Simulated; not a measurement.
# Layer-resolved density of states of Pb(211)

The density of states of Pb(211), projected onto the atoms of each layer (PBE-D3(BJ), 18 × 8 k-points in the plane). Symbols along the top name the layers, the dashed line is the Fermi level. The brightest or darkest 1 % of values share one colour.

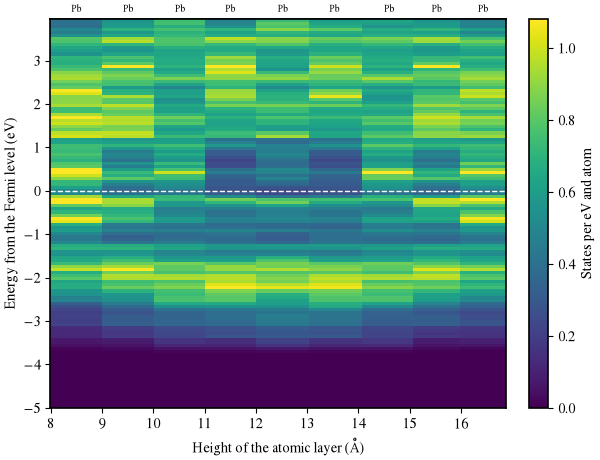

Within 1 eV of the Fermi level the lowest layer holds 0.81 states per eV and atom, the topmost 0.74 and the middle one 0.45. Of the filled states down to −5 eV, those at the surface spread less (root-mean-square width 0.88 eV) than those in the middle (0.92 eV), as atoms with fewer neighbours have narrower bands. Near the lower face the layers keep the bulk's spacing, near the upper one they are relaxed. Spin–orbit coupling is left out.

Unless a measurement is named, the values are calculated.

Run time: 94 s on 4 threads of Intel Xeon Platinum 8375C at 2.90GHz (Ice Lake), shared host (SCF and DOS, PBE-D3(BJ), Pb, 9 atoms, k-mesh 18×8×1, cutoff 420 eV).
